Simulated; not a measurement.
# An Al vacancy in beta-gallia Al2O3, 119 atoms, charge −3, part 3 of 3

PAW. Earlier steps stand in the parts before.

## (4) The band

in.yaml

```yaml
crystal:
  lattice:
    - [11.812517, 0.000000, -0.029897]
    - [0.000000, 8.757462, 0.000000]
    - [-2.711616, 0.000000, 10.939057]
  atoms:
    - { symbol: Al, position: [0.408003, 0.166803, 0.101264] }
    - { symbol: Al, position: [0.411378, 0.176563, 0.603072] }
    - { symbol: Al, position: [0.410585, 0.499900, 0.103467] }
    - { symbol: Al, position: [0.407999, 0.832995, 0.101250] }
    - { symbol: Al, position: [0.411340, 0.823003, 0.603036] }
    # ... 3 atom lines left out here ...
    - { symbol: Al, position: [0.165425, 0.499836, 0.657233] }
    # ... 24 atom lines left out here ...
    - { symbol: Al, position: [0.340583, 0.660918, 0.349991] }
    # ... 15 atom lines left out here ...
    - { symbol: O, position: [0.319125, 0.499851, 0.434701] }
    # ... 6 atom lines left out here ...
    - { symbol: O, position: [0.319663, 0.499866, 0.729739] }
    # ... 35 atom lines left out here ...
    - { symbol: O, position: [0.506774, 0.321913, 0.631693] }
    # ... 1 atom line left out here ...
    - { symbol: O, position: [0.506725, 0.677640, 0.631582] }
    # ... 9 atom lines left out here ...
    - { symbol: O, position: [0.672251, 0.499798, 0.554029] }
    # ... 14 atom lines left out here ...
  symmetry: { detect: false }
kpoints:
  mp_grid: { grid: [1, 1, 1], shift: [0.25, 0.25, 0.25] }
hamiltonian:
  xc: pbesol
total_charge: -3
scf:
  occupations: { method: fermi_dirac, width: 0.01 }
neb:
  images: 5
  f_tol: 0.06
  max_iterations: 90
  relax_end_points: true
  final_atoms:
    - { symbol: Al, position: [0.408003, 0.166803, 0.101264] }
    - { symbol: Al, position: [0.411378, 0.176563, 0.603072] }
    - { symbol: Al, position: [0.410585, 0.499900, 0.103467] }
    - { symbol: Al, position: [0.407999, 0.832995, 0.101250] }
    - { symbol: Al, position: [0.411340, 0.823003, 0.603036] }
    # ... 3 atom lines left out here ...
    - { symbol: Al, position: [0.165425, 0.499836, 0.657233] }
    # ... 24 atom lines left out here ...
    - { symbol: Al, position: [0.409160, 0.500000, 0.601840] }
    # ... 15 atom lines left out here ...
    - { symbol: O, position: [0.319125, 0.499851, 0.434701] }
    # ... 6 atom lines left out here ...
    - { symbol: O, position: [0.319663, 0.499866, 0.729739] }
    # ... 35 atom lines left out here ...
    - { symbol: O, position: [0.506774, 0.321913, 0.631693] }
    # ... 1 atom line left out here ...
    - { symbol: O, position: [0.506725, 0.677640, 0.631582] }
    # ... 9 atom lines left out here ...
    - { symbol: O, position: [0.672251, 0.499798, 0.554029] }
    # ... 14 atom lines left out here ...
```

Command:

```bash
$ dft run in.yaml --threads 8 --pin off --max-ram 118750MiB --runs-dir r --events-out ev --progress --plain --backend cuda --devices 0, --max-vram 170GiB
```

From the report of the run (the log itself wasn't saved):

```tsv
item	value
plane waves	22079
k points	1
bands	407
electrons	576
SCF iterations of the last step	6
free energy (eV)	-65182.3827
E at zero smearing (eV)	-65182.3827
Fermi energy (eV)	9.488
largest force (eV/Å)	0.057 on atom 52
```

Wall time 57 s (1 × NVIDIA GB200 with 8 threads of Arm Neoverse-V2, shared host); peak host memory 2.6 GiB.

Images of the final band:

```tsv
image	path (Å)	energy (eV)	Al34: x	y	z (Å)
0	0.00	0.000	3.074	5.789	3.819
1	0.65	0.400	3.140	5.713	4.272
2	1.31	0.292	3.373	5.667	4.816
3	1.96	0.296	3.474	5.471	5.199
4	2.62	0.894	3.630	5.043	5.527
5	3.48	0.325	3.367	4.619	6.132
6	4.35	-0.551	3.141	4.366	6.504
```

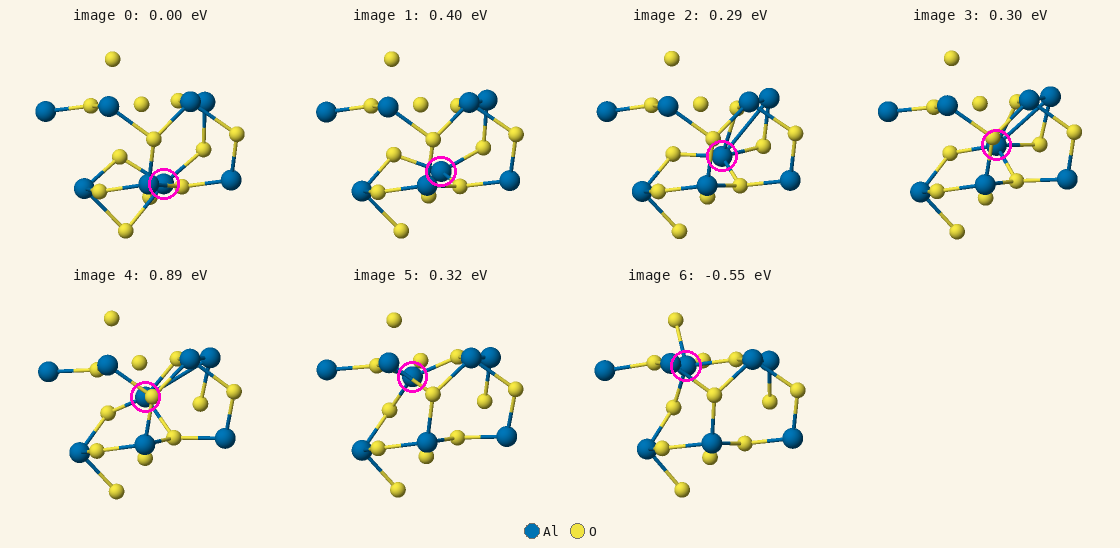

The atoms about the path in each image; Al34 is ringed.

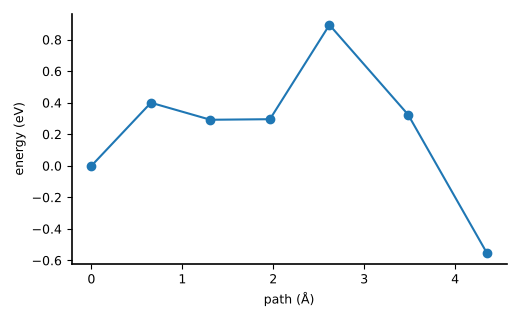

Energy along the path.

At the highest image the nearest atoms to Al34 are O50 at 1.68 Å, O95 at 1.76 Å, O100 at 1.89 Å, O93 at 2.30 Å, O52 at 2.44 Å.

The barrier read from these images is 0.89 eV, at the single k point (¼, ¼, ¼) in a cell of 119 atoms.

## (5) Single point with HSE06

in.yaml

```yaml
crystal:
  lattice:
    - [11.812517, 0.000000, -0.029897]
    - [0.000000, 8.757462, 0.000000]
    - [-2.711616, 0.000000, 10.939057]
  atoms:
    - { symbol: Al, position: [0.408377, 0.166850, 0.102386] }
    - { symbol: Al, position: [0.407473, 0.197891, 0.596126] }
    - { symbol: Al, position: [0.410346, 0.497672, 0.107103] }
    - { symbol: Al, position: [0.408098, 0.833631, 0.104739] }
    - { symbol: Al, position: [0.410496, 0.854368, 0.610213] }
    - { symbol: Al, position: [0.156804, 0.162740, 0.158165] }
    - { symbol: Al, position: [0.157011, 0.167536, 0.661750] }
    - { symbol: Al, position: [0.162481, 0.500992, 0.161633] }
    - { symbol: Al, position: [0.164445, 0.500708, 0.658160] }
    - { symbol: Al, position: [0.162529, 0.826294, 0.163025] }
    - { symbol: Al, position: [0.157185, 0.833708, 0.659936] }
    - { symbol: Al, position: [0.090048, 0.998521, 0.399685] }
    - { symbol: Al, position: [0.088246, 0.001078, 0.898915] }
    - { symbol: Al, position: [0.097208, 0.333072, 0.399604] }
    - { symbol: Al, position: [0.086525, 0.333348, 0.897511] }
    - { symbol: Al, position: [0.099575, 0.665128, 0.396216] }
    - { symbol: Al, position: [0.088524, 0.668310, 0.897845] }
    - { symbol: Al, position: [0.906541, 0.997341, 0.100914] }
    - { symbol: Al, position: [0.906664, 0.000448, 0.602299] }
    - { symbol: Al, position: [0.910606, 0.330737, 0.101069] }
    - { symbol: Al, position: [0.909167, 0.334965, 0.602451] }
    - { symbol: Al, position: [0.912832, 0.665383, 0.103191] }
    - { symbol: Al, position: [0.910316, 0.666164, 0.602642] }
    - { symbol: Al, position: [0.657453, 0.999002, 0.160528] }
    - { symbol: Al, position: [0.656074, 0.005814, 0.657734] }
    - { symbol: Al, position: [0.659295, 0.331818, 0.156252] }
    - { symbol: Al, position: [0.654822, 0.338381, 0.656265] }
    - { symbol: Al, position: [0.658138, 0.664913, 0.159096] }
    - { symbol: Al, position: [0.659947, 0.670983, 0.660926] }
    - { symbol: Al, position: [0.339729, 0.980637, 0.344706] }
    - { symbol: Al, position: [0.341869, 0.001953, 0.842708] }
    - { symbol: Al, position: [0.335962, 0.328806, 0.333049] }
    - { symbol: Al, position: [0.340333, 0.340929, 0.837987] }
    - { symbol: Al, position: [0.423520, 0.575905, 0.506374] }
    - { symbol: Al, position: [0.340496, 0.663071, 0.840585] }
    - { symbol: Al, position: [0.588074, 0.158094, 0.397834] }
    - { symbol: Al, position: [0.590357, 0.167257, 0.897493] }
    - { symbol: Al, position: [0.604592, 0.485471, 0.400542] }
    - { symbol: Al, position: [0.587143, 0.501045, 0.893984] }
    - { symbol: Al, position: [0.586155, 0.819828, 0.401365] }
    - { symbol: Al, position: [0.591016, 0.833845, 0.900257] }
    - { symbol: Al, position: [0.843252, 0.165696, 0.342203] }
    - { symbol: Al, position: [0.839594, 0.168376, 0.840305] }
    - { symbol: Al, position: [0.847714, 0.499210, 0.340803] }
    - { symbol: Al, position: [0.840691, 0.501382, 0.842320] }
    - { symbol: Al, position: [0.843293, 0.830728, 0.342796] }
    - { symbol: Al, position: [0.840688, 0.834992, 0.842261] }
    - { symbol: O, position: [0.338932, 0.159312, 0.440825] }
    - { symbol: O, position: [0.340920, 0.168939, 0.944569] }
    - { symbol: O, position: [0.307781, 0.466696, 0.441098] }
    - { symbol: O, position: [0.341576, 0.500958, 0.950886] }
    - { symbol: O, position: [0.339490, 0.830011, 0.458815] }
    - { symbol: O, position: [0.341488, 0.833651, 0.946524] }
    - { symbol: O, position: [0.325080, 0.162809, 0.214147] }
    - { symbol: O, position: [0.326456, 0.172264, 0.715075] }
    - { symbol: O, position: [0.321916, 0.472027, 0.206654] }
    - { symbol: O, position: [0.321165, 0.503746, 0.727714] }
    - { symbol: O, position: [0.323365, 0.850611, 0.209803] }
    - { symbol: O, position: [0.325934, 0.840517, 0.721161] }
    - { symbol: O, position: [0.005036, 0.167103, 0.373570] }
    - { symbol: O, position: [0.000460, 0.166052, 0.870036] }
    - { symbol: O, position: [0.008428, 0.498536, 0.373888] }
    - { symbol: O, position: [0.001947, 0.501719, 0.870269] }
    - { symbol: O, position: [0.005394, 0.830375, 0.374088] }
    - { symbol: O, position: [0.001776, 0.835054, 0.871103] }
    - { symbol: O, position: [0.155842, 0.998714, 0.053902] }
    - { symbol: O, position: [0.157185, 0.000941, 0.557395] }
    - { symbol: O, position: [0.153039, 0.328700, 0.051980] }
    - { symbol: O, position: [0.155460, 0.329533, 0.558043] }
    - { symbol: O, position: [0.162276, 0.665184, 0.051060] }
    - { symbol: O, position: [0.158277, 0.669283, 0.556155] }
    - { symbol: O, position: [0.838711, 0.998784, 0.445102] }
    - { symbol: O, position: [0.834105, 0.001440, 0.944529] }
    - { symbol: O, position: [0.837997, 0.334002, 0.444797] }
    - { symbol: O, position: [0.836463, 0.333621, 0.945079] }
    - { symbol: O, position: [0.839300, 0.664158, 0.445638] }
    - { symbol: O, position: [0.837581, 0.668047, 0.946492] }
    - { symbol: O, position: [0.170560, 0.996072, 0.284755] }
    - { symbol: O, position: [0.172077, 0.003201, 0.785330] }
    - { symbol: O, position: [0.165105, 0.321116, 0.275671] }
    - { symbol: O, position: [0.169474, 0.329683, 0.785387] }
    - { symbol: O, position: [0.156457, 0.664492, 0.268196] }
    - { symbol: O, position: [0.169709, 0.675038, 0.784283] }
    - { symbol: O, position: [0.825532, 0.996368, 0.218150] }
    - { symbol: O, position: [0.824678, 0.001770, 0.717668] }
    - { symbol: O, position: [0.827592, 0.331030, 0.216475] }
    - { symbol: O, position: [0.826367, 0.334598, 0.717948] }
    - { symbol: O, position: [0.828023, 0.665083, 0.217212] }
    - { symbol: O, position: [0.827521, 0.670516, 0.718550] }
    - { symbol: O, position: [0.497167, 0.000725, 0.127482] }
    - { symbol: O, position: [0.495836, 0.022235, 0.631437] }
    - { symbol: O, position: [0.499297, 0.330700, 0.127564] }
    - { symbol: O, position: [0.498369, 0.358650, 0.612227] }
    - { symbol: O, position: [0.496430, 0.666491, 0.136750] }
    - { symbol: O, position: [0.499078, 0.685800, 0.631284] }
    - { symbol: O, position: [0.505382, 0.989556, 0.372168] }
    - { symbol: O, position: [0.506097, 0.000165, 0.872613] }
    - { symbol: O, position: [0.508045, 0.329158, 0.370096] }
    - { symbol: O, position: [0.505397, 0.332577, 0.868869] }
    - { symbol: O, position: [0.511607, 0.642501, 0.397074] }
    - { symbol: O, position: [0.505276, 0.669300, 0.873555] }
    - { symbol: O, position: [0.664254, 0.164699, 0.054118] }
    - { symbol: O, position: [0.665782, 0.168197, 0.552907] }
    - { symbol: O, position: [0.660306, 0.500126, 0.052172] }
    - { symbol: O, position: [0.674622, 0.502826, 0.557505] }
    - { symbol: O, position: [0.662362, 0.832464, 0.056980] }
    - { symbol: O, position: [0.664280, 0.837639, 0.556222] }
    - { symbol: O, position: [0.674067, 0.163431, 0.283835] }
    - { symbol: O, position: [0.672750, 0.170964, 0.782393] }
    - { symbol: O, position: [0.677531, 0.497235, 0.280754] }
    - { symbol: O, position: [0.674380, 0.504934, 0.783596] }
    - { symbol: O, position: [0.672055, 0.826195, 0.286577] }
    - { symbol: O, position: [0.673151, 0.836502, 0.784727] }
    - { symbol: O, position: [0.991234, 0.162026, 0.127711] }
    - { symbol: O, position: [0.991728, 0.166279, 0.629772] }
    - { symbol: O, position: [0.993287, 0.496690, 0.124614] }
    - { symbol: O, position: [0.995679, 0.500398, 0.630137] }
    - { symbol: O, position: [0.992888, 0.834442, 0.124737] }
    - { symbol: O, position: [0.992705, 0.835004, 0.629760] }
  symmetry: { detect: false }
kpoints:
  mp_grid: { grid: [1, 1, 1], shift: [0.25, 0.25, 0.25] }
hamiltonian:
  xc: hse06
total_charge: -3
scf:
  occupations: { method: fermi_dirac, width: 0.01 }
output:
  forces: true
  eigenvalues: true
  populations: true
  charged_corrections: { epsilon: 10.2 }
  eigenstates: { kpoints: [[0.25, 0.25, 0.25]], e_range: [-6.0, 6.0], localisation: true }
```

Command:

```bash
$ dft run in.yaml --threads 8 --pin off --max-ram 118750MiB --runs-dir r --events-out ev --progress --plain --backend cuda --devices 0, --max-vram 170GiB
```

Only the run's report was kept, not its log:

```tsv
item	value
plane waves	22079
k points	1
bands	407
electrons	576
SCF iterations	15
outer exchange loops	2
free energy (eV)	-66276.5787
E at zero smearing (eV)	-66276.5787
Fermi energy (eV)	9.296
largest force (eV/Å)	0.435 on atom 50
monopole term (eV)	1.695
```

Wall time 25 s (1 × NVIDIA GB200 with 8 threads of Arm Neoverse-V2, shared host); peak host memory 4 GiB.

At the single k point (¼, ¼, ¼) the filled levels end at 6.092 eV and the empty ones begin at 12.499 eV, a spacing of 6.41 eV.

Frontier states and how far they spread:

```tsv
level (eV)	spin	filling	atoms sharing it	main element	its share	largest atom
-0.57	both	2.00	10.7	O	0.95	O52 (0.26)
-0.46	both	2.00	8.8	O	0.95	O93 (0.28)
-0.42	both	2.00	11.3	O	0.95	O82 (0.19)
0.00	both	2.00	3.0	O	0.95	O50 (0.56)
6.41	both	0.00	101.5	O	0.61	–
```

## (6) Summary of results

What follows sums up all 3 parts.

```
                   level         time  top filled to lowest empty (eV)
      PBEsol, relaxation  5.3 s (GPU)                             4.07
                   HSE06   24 s (GPU)                             5.91
HSE06, at the band's top   25 s (GPU)                             6.41
```

```
                   quantity                             value
                 relaxation  5 recorded steps, 5.13 eV gained
              largest shift                      0.25 Å (O50)
barrier forwards, backwards                     0.89, 1.44 eV
                       jump                      Al by 3.04 Å
            band iterations                                17
    top less start by HSE06                           0.95 eV
```

Relaxation gains 5.13 eV, with shifts up to 0.25 Å (O50). The PBEsol barrier is 0.89 eV forwards and 1.44 eV back, about 35 times kT at 300 K, without charge corrections. The cell's size and k points aren't converged for it. The top is a first-order saddle. On the same two geometries HSE06 gives 0.95 eV. At the same k points, PBEsol gives a spacing 1.84 eV smaller than the 5.91 eV of HSE06. In a defect cell this spacing can involve defect levels, so it need not be the gap.
